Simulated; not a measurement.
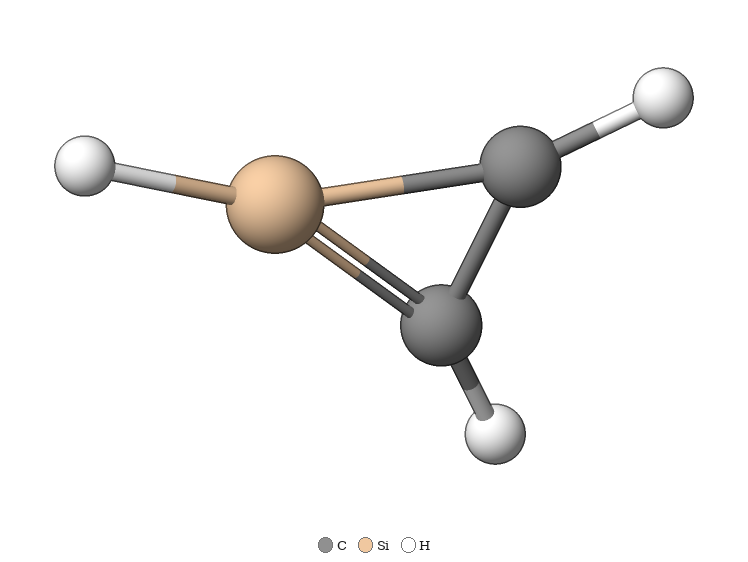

The species has charge +1 and is a spin singlet. The computed structure is the end point of a PBE0-D4/def2-TZVP optimisation. No frequency run is at hand to confirm it as a minimum. Method: RKS PBE0-D4/def2-TZVPP.

Computed properties:

The species is C₂H₃Si⁺ (`c1[cH+][siH]1`).
- HOMO energy (Kohn–Sham orbital): −14.64 eV
- LUMO energy (Kohn–Sham orbital): −7.92 eV
- HOMO–LUMO gap: 6.72 eV

Run time: the PBE0-D4/def2-TZVPP run behind this (6 atoms in its input) took 2.3 s on 2 threads of Arm Neoverse N1. The host was shared, and the program was a development build.
